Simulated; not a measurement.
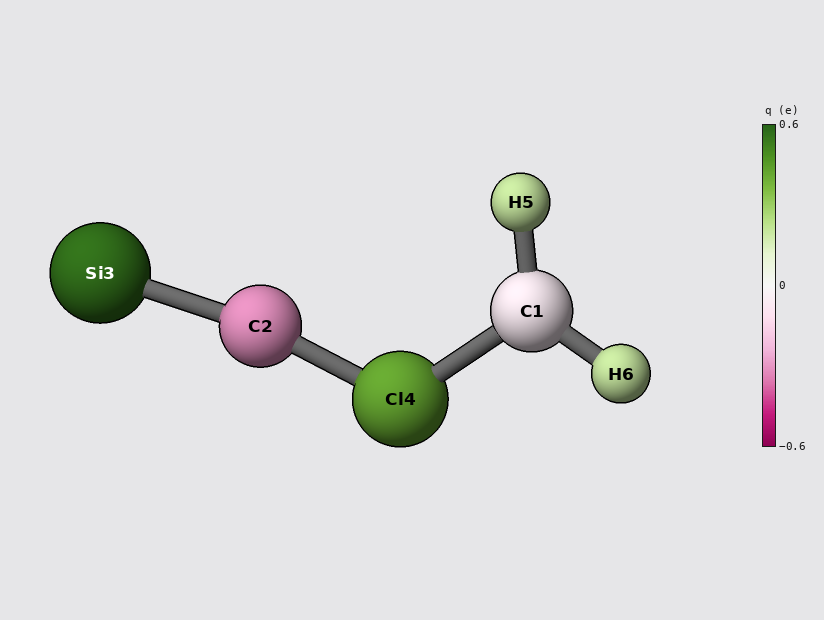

Atoms are coloured by their Mulliken charges. State: charge +1, singlet. Computed geometry: PBE-D4/def2-SVP optimisation. No frequency run is at hand to confirm it as a minimum. Level of theory: RKS PBE-D4/def2-SVP.

Which atom carries the highest charge (most positive or least negative)?

Answer. Si3 (0.56 e).

And the lowest?

Answer. C2 (−0.31 e).

List the Mulliken charges.

```tsv
atom	value (e)
C1	−0.06
C2	−0.31
Si3	0.56
Cl4	0.41
H5	0.19
H6	0.20
```

Mulliken values depend strongly on the basis set and can even reverse the polarity of a bond.

Run time: the run behind this (6 atoms in its input) took 16 s on 2 threads of Intel Xeon 6975P-C. The host was shared, and the program was a development build.
